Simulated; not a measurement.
## 1T-SnS2 under H-SiSi-Cl chair, AB: dipole of the cell against applied field, fitted and tested on a withheld row

System: 1T-SnS2 under H-SiSi-Cl chair, AB, 2 S, 1 Sn, 1 Cl, 2 Si and 1 H in the cell. Cell as run: a = 3.768, b = 3.768, c = 28.290 Å, angles 90.0, 90.0, 120.0°, 7 atoms. From the study “Stack of 1T-SnS2 under H-SiSi-Cl chair, shifted by a third of the diagonal in a perpendicular field”.

Method: plane-wave DFT, PBE-D3(BJ), built-in PAW; response to a field along the normal, atoms held. The program's warnings: xc potential rough in thin density. Semilocal functionals give gaps that are too small, and excitons are not included. The field series itself is without spin-orbit coupling.

Computed values, one withheld:

| applied field (V/Å) | dipole of the cell (e·Å) |
| --- | --- |
| -0.3 | -0.1095 |
| -0.1 | 0.0191 |
| 0 | 0.0836 |
| 0.1 | ? |
| 0.5 | 0.4308 |

**Question.** Fit the rows given and predict the dipole of the cell at applied field = 0.1 V/Å.

**Law.** In a weak field the induced dipole is proportional to the field, so the points should lie on a straight line whose intercept is the permanent dipole. In symbols, p = c0 + c1 F, with dipole of the cell in e·Å.

**Fit.** Least squares on 4 rows: the means are 0.025 for F and 0.106 for the value; the sums about the means are Sxx = 0.3475 and Sxy = 0.23574. So c1 = Sxy/Sxx = 0.678388 and c0 = 0.106 − c1 × 0.025 = 0.08904.

| applied field (V/Å) | computed | fit | computed − fit |
| --- | --- | --- | --- |
| -0.3 | -0.1095 | -0.11448 | 0.00498 |
| -0.1 | 0.0191 | 0.02120 | -0.00210 |
| 0 | 0.0836 | 0.08904 | -0.00544 |
| 0.5 | 0.4308 | 0.42823 | 0.00257 |

The slope, 0.678 e Å²/V, is the response of the cell; times 14.40 eV Å it is a polarisability volume α of 9.77 Å³. Over the cell's area of 12.3 Å², 4πα/A = 9.98 Å, which in a slab model is d (1 − 1/ε).

**Prediction.** At applied field = 0.1 V/Å the law predicts 0.15688 e·Å. The computed value is 0.1489 e·Å, 0.00798 below the prediction (5.1 % of it). The row lies between fitted rows, so this is an interpolation. The miss is 2 times the rms residual of the fit, 0.00404.

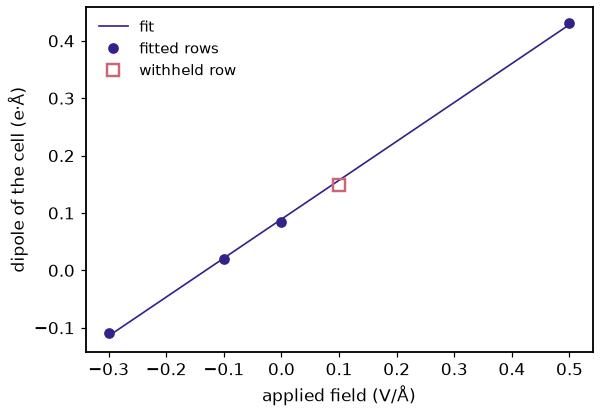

The rows, the fitted law and the withheld row.

Wall times in the study that this comes from, which may hold more runs than are used here (PBE-D3(BJ), Si2SnHS2Cl, 7 atoms, k-mesh 18×18×1, cutoff 420 eV), all on 4 threads of Arm Neoverse V2, shared host:

| run | runs | wall time |
| --- | --- | --- |
| SCF, bands and DOS | 2 | 33 to 34 s each |
| SCF and bands | 3 | 17 to 19 s each |

[Hosts, paths, dates, database ids (printed as entryN), source tags and the programs' standing remarks are cut or masked in the printed files.]

[Maps of the electrostatic potential energy from the program leave out the sawtooth potential of an applied field or a dipole correction, so their vacuum need not be flat; planar profiles and work functions include it.]
